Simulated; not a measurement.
Geometry relaxation, with input and output: InH4O3F

InH4O3F, computed with RKS PBE-D4/def2-SVP.

The input holds or restrains some coordinates. It belongs to a series of runs on one base structure; here: pulled along the bonds that form and break, towards end A. Figures and captions count atoms from 1; the log counts them from 0 in places.

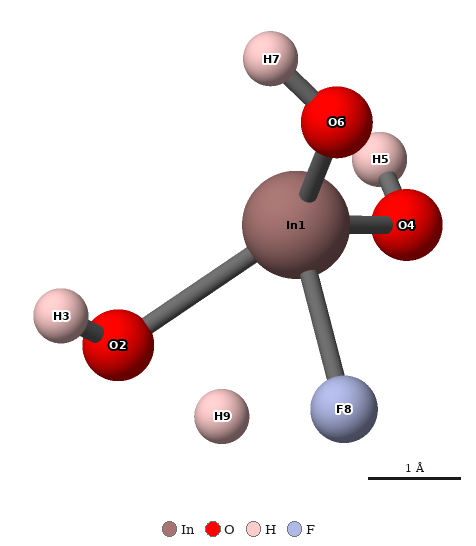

**Figure 1.** The starting structure (ball-and-stick view, seen at a tilt; atoms are numbered from 1 in the order of the input). Sticks mark near contacts.

### The input
```yaml
crystal:
  periodic: [false, false, false]
  atoms:
    - { symbol: In, position_ang: [0.0, 0.0, 0.0] }
    - { symbol: O, position_ang: [0.0, 0.0, 2.34] }
    - { symbol: H, position_ang: [-0.9095, -0.2814, 2.6771] }
    - { symbol: O, position_ang: [1.7233, 0.0, -0.995] }
    - { symbol: H, position_ang: [2.0232, -0.9519, -1.1499] }
    - { symbol: O, position_ang: [-1.7233, 0.0, -0.995] }
    - { symbol: H, position_ang: [-2.233, -0.8467, -0.7865] }
    - { symbol: F, position_ang: [0.0986, 2.0854, 0.6937] }
    - { symbol: H, position_ang: [0.0642, 1.3585, 1.8404] }
basis:
  gaussian: { orbitals: def2-SVP }
hamiltonian:
  xc: pbe
  dispersion: d4
relax:
  f_tol: 0.15
  max_steps: 25
  restrain:
    - { distance: [0, 7], at: 3.1, k: 30.0 }
    - { distance: [8, 1], at: 2.21, k: 30.0 }
    - { distance: [0, 1], at: 1.99, k: 30.0 }
    - { distance: [8, 7], at: 0.92, k: 30.0 }
```

Hardware: 2 threads of Arm Neoverse V2, 24 GiB of memory available, shared host.

Run as:
```bash
dft run input.yaml --threads 2 --pin off --max-ram 3072MiB --backend cpu --events-out ev --progress --plain --runs-dir out
```

### Log
```
The last accepted step is kept in [file] (removed where the run ends without a failure and the disk answers)
Engine: dft, aarch64-unknown-linux-gnu
Functional definition: PBE
  parameter kappa = 0.804
  parameter beta = 0.06672455060314922
  exchange = pbe_x(kappa = kappa, mu = beta*pi^2/3)
  correlation = pbe_c(beta = beta)
1125 factors; their error is unknown
mean field evaluation 1: about -14062.5965 eV, gradient 1.0e2 eV
mean field evaluation 2: about -13924.9455 eV, gradient 2.5e2 eV
mean field evaluation 4: about -14078.9185 eV, gradient 3.7e1 eV
mean field evaluation 8: about -14081.4530 eV, gradient 1.2e0 eV
mean field evaluation 16: about -14081.4243 eV, gradient 7.2e-4 eV
mean field -14081.42433718 eV, -517.4827996593 hartree, gradient 3.3e-5 eV, S^2 0.000000; 0 other end points of the search recorded, 0 dependent functions left out
the calculation of the forces begins
reference -14081.42439358 eV, -517.4828017319 hartree; 29, 29 occupied and 73, 73 virtual orbitals, 1125 factors
relax step   1: F+E_penalty+E_count = -14081.56925684 eV  Δ(F+E_penalty+E_count) = +0.000e0 eV  max|allowed force component| = 1.994e0 eV/Å  E_restraint = 25.55736802 eV  max|allowed force component, restraints' pulls added| = 2.759e1 eV/Å  Δτ_max = 0.0000 Å  (29 SCF iters, accepted)
  distance In 0 - F 7 = 2.2000 Å
  distance H 8 - O 1 = 1.4489 Å
  distance In 0 - O 1 = 2.3400 Å
  distance H 8 - F 7 = 1.3581 Å
these checks for a lower state are left out or cut short: starts, cluster_reference, orbital_swaps, neighbouring_geometries, increment
1125 factors; their error is unknown
mean field -14081.44898399 eV, -517.4837054127 hartree, gradient 1.5e-5 eV, S^2 0.000000; 0 other end points of the search recorded, 0 dependent functions left out
[... from here on the field's lines of each further geometry are left out, up to the last ...]
relax step   2: F+E_penalty+E_count = -14081.58847276 eV  Δ(F+E_penalty+E_count) = -1.922e-2 eV  max|allowed force component| = 2.898e0 eV/Å  E_restraint = 10.12128402 eV  max|allowed force component, restraints' pulls added| = 1.939e1 eV/Å  Δτ_max = 0.1945 Å  (37 SCF iters, accepted)
relax step   3: F+E_penalty+E_count = -14081.75448511 eV  Δ(F+E_penalty+E_count) = -1.660e-1 eV  max|allowed force component| = 1.250e0 eV/Å  E_restraint = 2.45428971 eV  max|allowed force component, restraints' pulls added| = 7.702e0 eV/Å  Δτ_max = 0.1948 Å  (37 SCF iters, accepted)
relax step   4: F+E_penalty+E_count = -14081.63854169 eV  Δ(F+E_penalty+E_count) = +1.159e-1 eV  max|allowed force component| = 1.623e0 eV/Å  E_restraint = 0.06614210 eV  max|allowed force component, restraints' pulls added| = 2.875e0 eV/Å  Δτ_max = 0.1900 Å  (37 SCF iters, accepted)
relax step   5: F+E_penalty+E_count = -14081.77918107 eV  Δ(F+E_penalty+E_count) = -1.406e-1 eV  max|allowed force component| = 7.734e-1 eV/Å  E_restraint = 0.02469154 eV  max|allowed force component, restraints' pulls added| = 4.136e-1 eV/Å  Δτ_max = 0.2000 Å  (36 SCF iters, accepted)
relax step   6: F+E_penalty+E_count = -14081.78374068 eV  Δ(F+E_penalty+E_count) = -4.560e-3 eV  max|allowed force component| = 8.729e-1 eV/Å  E_restraint = 0.01127752 eV  max|allowed force component, restraints' pulls added| = 4.281e-1 eV/Å  Δτ_max = 0.0466 Å  (30 SCF iters, accepted)
relax step   7: F+E_penalty+E_count = -14081.81929163 eV  Δ(F+E_penalty+E_count) = -3.555e-2 eV  max|allowed force component| = 7.115e-1 eV/Å  E_restraint = 0.01360899 eV  max|allowed force component, restraints' pulls added| = 3.312e-1 eV/Å  Δτ_max = 0.2000 Å  (36 SCF iters, accepted)
relax step   8: F+E_penalty+E_count = -14081.87012526 eV  Δ(F+E_penalty+E_count) = -5.083e-2 eV  max|allowed force component| = 7.023e-1 eV/Å  E_restraint = 0.01392549 eV  max|allowed force component, restraints' pulls added| = 2.613e-1 eV/Å  Δτ_max = 0.2000 Å  (34 SCF iters, accepted)
relax step   9: F+E_penalty+E_count = -14081.90945028 eV  Δ(F+E_penalty+E_count) = -3.933e-2 eV  max|allowed force component| = 6.331e-1 eV/Å  E_restraint = 0.01280744 eV  max|allowed force component, restraints' pulls added| = 2.005e-1 eV/Å  Δτ_max = 0.2000 Å  (34 SCF iters, accepted)
relax step  10: F+E_penalty+E_count = -14081.94360626 eV  Δ(F+E_penalty+E_count) = -3.416e-2 eV  max|allowed force component| = 6.579e-1 eV/Å  E_restraint = 0.01254545 eV  max|allowed force component, restraints' pulls added| = 4.789e-2 eV/Å  Δτ_max = 0.2000 Å  (34 SCF iters, accepted)
relax step  11: F+E_penalty+E_count = -14081.78430676 eV  Δ(F+E_penalty+E_count) = +1.593e-1 eV  max|allowed force component| = 3.182e0 eV/Å  E_restraint = 0.01262729 eV  max|allowed force component, restraints' pulls added| = 3.182e0 eV/Å  Δτ_max = 0.1957 Å  (35 SCF iters, rejected (line search))
relax step  12: F+E_penalty+E_count = -14081.91852471 eV  Δ(F+E_penalty+E_count) = +2.508e-2 eV  max|allowed force component| = 1.581e0 eV/Å  E_restraint = 0.01370520 eV  max|allowed force component, restraints' pulls added| = 1.581e0 eV/Å  Δτ_max = 0.0976 Å  (31 SCF iters, rejected (line search))
relax step  13: F+E_penalty+E_count = -14081.94876310 eV  Δ(F+E_penalty+E_count) = -5.157e-3 eV  max|allowed force component| = 6.096e-1 eV/Å  E_restraint = 0.01287325 eV  max|allowed force component, restraints' pulls added| = 2.033e-1 eV/Å  Δτ_max = 0.0465 Å  (29 SCF iters, accepted)
the calculation of the forces begins
reference -14081.81774108 eV, -517.4972569857 hartree; 29, 29 occupied and 73, 73 virtual orbitals, 1125 factors
relax step  14: F+E_penalty+E_count = -14081.95519195 eV  Δ(F+E_penalty+E_count) = -6.429e-3 eV  max|allowed force component| = 6.396e-1 eV/Å  E_restraint = 0.01260329 eV  max|allowed force component, restraints' pulls added| = 5.624e-2 eV/Å  Δτ_max = 0.1000 Å  (30 SCF iters, accepted)
  distance In 0 - F 7 = 3.0904 Å
  distance H 8 - O 1 = 2.1982 Å
  distance In 0 - O 1 = 2.0094 Å
  distance H 8 - F 7 = 0.9352 Å
1125 factors; their error is unknown
mean field evaluation 128: about -14081.8346 eV, gradient 2.6e0 eV
```

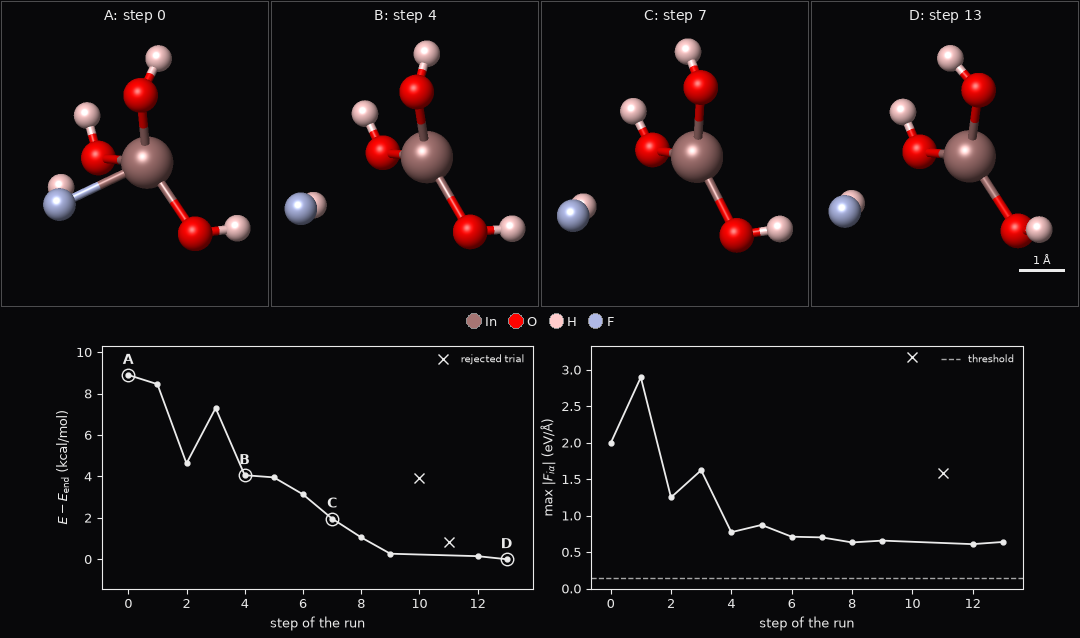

**Figure 2.** Frames of the restrained relaxation (ball-and-stick view, seen at a tilt) above the curves, on which the letters mark them (the first geometry is step 0 here and step 1 in the log).

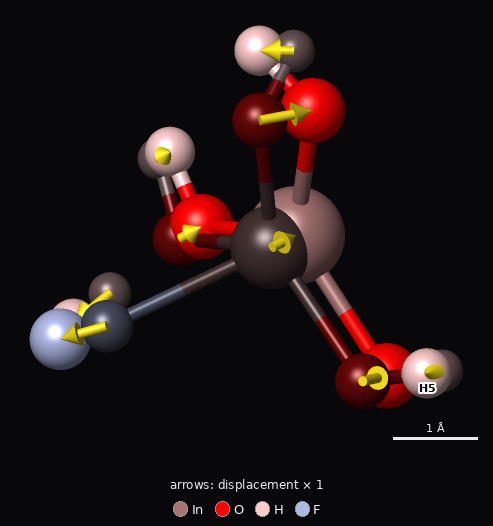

**Figure 3.** Start (faint) and end (solid) with the displacements as yellow arrows, at true length (ball-and-stick view, seen at a tilt). The two geometries are laid on each other by the best rigid fit. The atom that moves furthest after the best rigid fit is O6 (0.67 Å). Largest moves by element: O 0.67 Å, H 0.63 Å, F 0.60 Å, In 0.41 Å. Distances before and after: In1–F8 2.200 → 3.090 Å, F8–H9 1.358 → 0.935 Å, In1–O2 2.340 → 2.009 Å, In1–O6 1.990 → 2.026 Å. New bonds form: F8–H9 (1.36 → 0.94 Å). Bonds break: In1–F8 (2.20 → 3.09 Å). Among the angles that change: O2–In1–O4 120.0° → 114.6°, O2–In1–O6 120.0° → 124.9°. The energy falls by 8.90 kcal/mol in 13 geometry steps. The largest force component goes from 2 to 0.64 eV/Å. The line search rejected the trial steps at points 10, 11 (counted from 0) and went back. (Atoms are counted from 1 in the order of the input.)

```
mean field -14081.81768790 eV, -517.4972550315 hartree, gradient 1.0e-5 eV, S^2 0.000000; 1 other end points of the search recorded, 0 dependent functions left out
the calculation of the forces begins
reference -14081.81774108 eV, -517.4972569857 hartree; 29, 29 occupied and 73, 73 virtual orbitals, 1125 factors
Total energy: -14081.95524513 eV, -517.5023101665 hartree
Atom 0 at     0.037672    -0.399507     0.115397 Å, force    -0.021835     0.218582    -0.493501 eV/Å
Atom 1 at    -0.069333    -0.196396     2.111688 Å, force     0.016845     0.410214     0.532111 eV/Å
Atom 2 at    -0.988484    -0.315998     2.420319 Å, force    -0.003838    -0.004603     0.004364 eV/Å
Atom 3 at     1.903819    -0.493701    -0.614586 Å, force     0.022772    -0.012226    -0.012960 eV/Å
Atom 4 at     1.849436    -0.554570    -1.588937 Å, force     0.004247     0.007488    -0.000159 eV/Å
Atom 5 at    -1.554957    -0.654345    -1.110453 Å, force     0.016575    -0.001635     0.021598 eV/Å
Atom 6 at    -2.383150    -0.525769    -0.607170 Å, force     0.014427     0.008282    -0.002648 eV/Å
Atom 7 at     0.073388     2.535878     1.081126 Å, force    -0.054718     0.013479    -0.465213 eV/Å
Atom 8 at     0.175109     1.968309     1.817416 Å, force     0.005524    -0.639581     0.416409 eV/Å
Dipole moment:    -0.516249    -0.185614     0.188765 e Å
```

### Trajectory as extended XYZ (Å, eV, eV/Å), 14 frames, from step=1 to step=14
```
9
Properties=species:S:1:pos:R:3:forces:R:3 step=1 energy=-14081.56926
In    0.0000    0.0000    0.0000    0.1749   0.7928   0.9168
O     0.0000    0.0000    2.3400   -0.5981   1.5143  -1.5038
H    -0.9095   -0.2814    2.6771    1.0229   0.7653  -0.5327
O     1.7233    0.0000   -0.9950    0.9673  -1.6249  -0.2576
H     2.0232   -0.9519   -1.1499   -0.3409   1.3311   0.1731
O    -1.7233    0.0000   -0.9950   -1.3657  -1.4932   0.2418
H    -2.2330   -0.8467   -0.7865    0.5886   1.1980  -0.3526
F     0.0986    2.0854    0.6937   -0.0669  -1.6289   1.9937
H     0.0642    1.3585    1.8404   -0.3822  -0.8545  -0.6786
9
Properties=species:S:1:pos:R:3:forces:R:3 step=2 energy=-14081.58847
In   -0.0050   -0.1732    0.0385    0.1673   1.2271   1.1023
O    -0.0042   -0.1199    2.2712   -0.5730   0.8610  -1.1171
H    -0.9077   -0.2773    2.6744    0.7930   0.2014  -0.6380
O     1.7248   -0.0140   -0.9910    0.1790  -0.9264   0.1281
H     2.0250   -0.9460   -1.1513    0.0040   0.6127   0.0100
O    -1.7290   -0.0127   -0.9895   -0.5071  -0.8543   0.2293
H    -2.2346   -0.8419   -0.7901    0.0565   0.5484  -0.2150
F     0.1055    2.2291    0.8246   -0.1547  -2.8976   2.6267
H     0.0688    1.5198    1.7379    0.0351   1.2277  -2.1265
9
Properties=species:S:1:pos:R:3:forces:R:3 step=3 energy=-14081.75448
In   -0.0105   -0.3185    0.0766    0.1249   1.2498   0.5423
O    -0.0136   -0.2365    2.2087   -0.4432   0.4245  -0.4984
H    -0.9012   -0.2811    2.6634    0.6586  -0.0607  -0.7478
O     1.7187   -0.0239   -0.9841   -0.3754  -0.6595   0.4380
H     2.0283   -0.9420   -1.1525    0.2187   0.2330  -0.1106
O    -1.7279   -0.0219   -0.9848    0.0950  -0.5789   0.3094
H    -2.2388   -0.8380   -0.7926   -0.2745   0.1898  -0.1659
F     0.1085    2.3263    0.9265   -0.0689  -0.9173   0.3872
H     0.0801    1.6995    1.6636    0.0646   0.1192  -0.1541
9
Properties=species:S:1:pos:R:3:forces:R:3 step=4 energy=-14081.63854
In   -0.0245   -0.4218    0.0983    0.0759   1.0558  -0.6531
O    -0.0066   -0.2936    2.1072   -0.2035   0.2971   0.8065
H    -0.8818   -0.3162    2.5643    0.3504  -0.0915  -0.4681
O     1.6900   -0.0744   -0.9399   -0.1091  -0.5732   0.2244
H     2.0615   -0.9566   -1.1622    0.0839   0.2375  -0.0325
O    -1.7200   -0.0762   -0.9738   -0.0141  -0.4966   0.1767
H    -2.2957   -0.8497   -0.7956   -0.1912   0.1614  -0.1120
F     0.1067    2.4716    1.0175   -0.0658   0.9202  -1.5647
H     0.1138    1.8809    1.7090    0.0734  -1.5107   1.6228
9
Properties=species:S:1:pos:R:3:forces:R:3 step=5 energy=-14081.77918
In    0.0006   -0.2910    0.0336   -0.1510   0.4284  -0.5267
O    -0.0270   -0.2332    2.0451   -0.1141   0.2185   0.7734
H    -0.9265   -0.3516    2.4317    0.3414   0.0899  -0.3226
O     1.7448   -0.1512   -0.9663    0.1130  -0.1669   0.0564
H     2.0764   -1.0506   -1.1769   -0.0747   0.1725   0.0511
O    -1.7346   -0.1740   -1.0107   -0.1696  -0.3840   0.0782
H    -2.3300   -0.8952   -0.7035    0.0975   0.2761  -0.0698
F     0.0002    2.5668    1.1575   -0.0085  -0.0746  -0.4266
H     0.2397    1.9439    1.8143   -0.0339  -0.5599   0.3866
9
Properties=species:S:1:pos:R:3:forces:R:3 step=6 energy=-14081.78374
In    0.0046   -0.2909    0.0181   -0.1423   0.4074  -0.5983
O    -0.0193   -0.2327    2.0252   -0.1635   0.2366   0.8729
H    -0.9227   -0.3361    2.4068    0.3446   0.0629  -0.2990
O     1.7533   -0.1617   -0.9738    0.1133  -0.1456   0.0436
H     2.0871   -1.0616   -1.1772   -0.0828   0.1621   0.0500
O    -1.7338   -0.1964   -1.0244   -0.2223  -0.4281   0.1246
H    -2.3466   -0.8861   -0.6750    0.1814   0.3369  -0.1103
F     0.0080    2.5727    1.1748   -0.0094  -0.0752  -0.3897
H     0.2131    1.9567    1.8504   -0.0191  -0.5570   0.3062
9
Properties=species:S:1:pos:R:3:forces:R:3 step=7 energy=-14081.81929
In   -0.0405   -0.2579   -0.0023    0.1169   0.3204  -0.7115
O    -0.0327   -0.2602    2.0091   -0.2871   0.3756   0.6803
H    -0.9605   -0.3276    2.3279    0.2358   0.0031  -0.0077
O     1.7709   -0.0812   -0.8751    0.0098  -0.2100   0.0029
H     2.0674   -0.9736   -1.1587   -0.0719   0.1981   0.0214
O    -1.7670   -0.3257   -1.0671   -0.2066  -0.3312   0.2161
H    -2.4085   -0.9166   -0.6039    0.2590   0.3143  -0.1636
F     0.2073    2.5889    1.1720   -0.0901  -0.0129  -0.4909
H     0.2071    1.9179    1.8228    0.0342  -0.6573   0.4531
9
Properties=species:S:1:pos:R:3:forces:R:3 step=8 energy=-14081.87012
In   -0.0125   -0.2805   -0.0049    0.0263   0.2842  -0.5257
O    -0.1054   -0.2245    2.0032    0.1349   0.3664   0.6127
H    -1.0264   -0.2849    2.3195   -0.0737  -0.0065  -0.0080
O     1.8280   -0.1122   -0.7986    0.0861  -0.2613  -0.0691
H     2.0240   -0.9174   -1.3282   -0.1022   0.2576   0.0836
O    -1.6930   -0.5046   -1.1172   -0.1077  -0.1147   0.1731
H    -2.4113   -0.8094   -0.5197    0.1281   0.0951  -0.1547
F     0.1666    2.5606    1.1919   -0.0732   0.0816  -0.5188
H     0.2735    1.9369    1.8788   -0.0186  -0.7023   0.4068
9
Properties=species:S:1:pos:R:3:forces:R:3 step=9 energy=-14081.90945
In    0.0160   -0.3157    0.0513    0.0649   0.2787  -0.5192
O    -0.1020   -0.2025    2.0546    0.0445   0.3914   0.5827
H    -1.0253   -0.3144    2.3525   -0.0242   0.0046   0.0066
O     1.8717   -0.2204   -0.7149    0.0162  -0.2005  -0.0658
H     1.9224   -0.8340   -1.4790   -0.0287   0.1782   0.0739
O    -1.6162   -0.5618   -1.1231    0.0003  -0.0379   0.0395
H    -2.3941   -0.7191   -0.5511    0.0021   0.0150  -0.0317
F     0.1566    2.5658    1.1593   -0.0527   0.0036  -0.4465
H     0.2144    1.9661    1.8751   -0.0225  -0.6331   0.3604
9
Properties=species:S:1:pos:R:3:forces:R:3 step=10 energy=-14081.94361
In    0.0199   -0.3476    0.0887    0.0336   0.2043  -0.4471
O    -0.0836   -0.1975    2.0898    0.0282   0.4193   0.5519
H    -1.0089   -0.2741    2.3926   -0.0205  -0.0102   0.0099
O     1.8899   -0.3768   -0.6392    0.0001  -0.0479   0.0150
H     1.8457   -0.6730   -1.5694    0.0190   0.0449  -0.0458
O    -1.5671   -0.6322   -1.1336    0.0363  -0.0043  -0.0452
H    -2.3921   -0.6585   -0.6123   -0.0316   0.0141   0.0380
F     0.1232    2.5551    1.1432   -0.0649   0.0377  -0.4760
H     0.2165    1.9685    1.8652   -0.0002  -0.6579   0.3993
9
Properties=species:S:1:pos:R:3:forces:R:3 step=11 energy=-14081.78431 accepted=F
In    0.0304   -0.3987    0.1267    0.0131   0.1821  -0.4242
O    -0.0821   -0.1899    2.1224   -0.0333   0.4052   0.5589
H    -1.0090   -0.2673    2.4241    0.0366  -0.0029  -0.0044
O     1.9084   -0.5331   -0.5793   -0.2897   0.1397  -3.1816
H     1.8080   -0.4954   -1.6427    0.3457  -0.1279   3.1199
O    -1.5316   -0.6753   -1.1292   -0.7269   0.0752   0.3857
H    -2.3894   -0.5842   -0.6321    0.7185  -0.0539  -0.3942
F     0.0918    2.5383    1.1002   -0.0417  -0.0452  -0.3717
H     0.2171    1.9695    1.8347   -0.0224  -0.5723   0.3117
9
Properties=species:S:1:pos:R:3:forces:R:3 step=12 energy=-14081.91852 accepted=F
In    0.0390   -0.4033    0.1123    0.0810   0.2838  -0.5910
O    -0.1073   -0.1865    2.1052   -0.1456   0.3085   0.5856
H    -1.0310   -0.3442    2.3995    0.2292   0.0687  -0.0773
O     1.9003   -0.4333   -0.6411    0.0472   0.2097   1.5812
H     1.8901   -0.5914   -1.5767   -0.1250  -0.2248  -1.4613
O    -1.5658   -0.6080   -1.1075   -0.4659  -0.0251   0.3404
H    -2.3884   -0.5781   -0.5572    0.4615  -0.0064  -0.3367
F     0.0906    2.5404    1.0780   -0.0062  -0.1377  -0.2743
H     0.2160    1.9682    1.8124   -0.0762  -0.4768   0.2334
9
Properties=species:S:1:pos:R:3:forces:R:3 step=13 energy=-14081.94876
In    0.0269   -0.3701    0.1013    0.0591   0.2263  -0.4949
O    -0.0883   -0.1944    2.0996   -0.0026   0.3999   0.5540
H    -1.0132   -0.2948    2.4001    0.0257   0.0028  -0.0065
O     1.8952   -0.4127   -0.6327    0.0101  -0.0006   0.2033
H     1.8535   -0.6288   -1.5813   -0.0232  -0.0042  -0.1889
O    -1.5625   -0.6270   -1.1249   -0.0995  -0.0156   0.0547
H    -2.3893   -0.6253   -0.5993    0.0967   0.0137  -0.0590
F     0.1144    2.5485    1.1165   -0.0508  -0.0127  -0.4228
H     0.2067    1.9686    1.8455   -0.0155  -0.6096   0.3601
9
Properties=species:S:1:pos:R:3:forces:R:3 step=14 energy=-14081.95519
In    0.0377   -0.3995    0.1154   -0.0218   0.2186  -0.4935
O    -0.0693   -0.1964    2.1117    0.0168   0.4102   0.5321
H    -0.9885   -0.3160    2.4203   -0.0038  -0.0046   0.0044
O     1.9038   -0.4937   -0.6146    0.0228  -0.0122  -0.0130
H     1.8494   -0.5546   -1.5889    0.0042   0.0075  -0.0002
O    -1.5550   -0.6543   -1.1105    0.0166  -0.0016   0.0216
H    -2.3832   -0.5258   -0.6072    0.0144   0.0083  -0.0026
F     0.0734    2.5359    1.0811   -0.0547   0.0135  -0.4652
H     0.1751    1.9683    1.8174    0.0055  -0.6396   0.4164
```

### Results in brief

| quantity | value |
| --- | --- |
| outcome | converged under the restraints of the input |
| total energy | −14081.9552 eV |
| mean-field energy | −14081.8177 eV |
| largest force (length of the vector) at the end, held atoms and coordinates included | 0.763 eV/Å |
| wall time | 26 s (CPU time 50 s) |
| peak memory | 0.14 GiB |
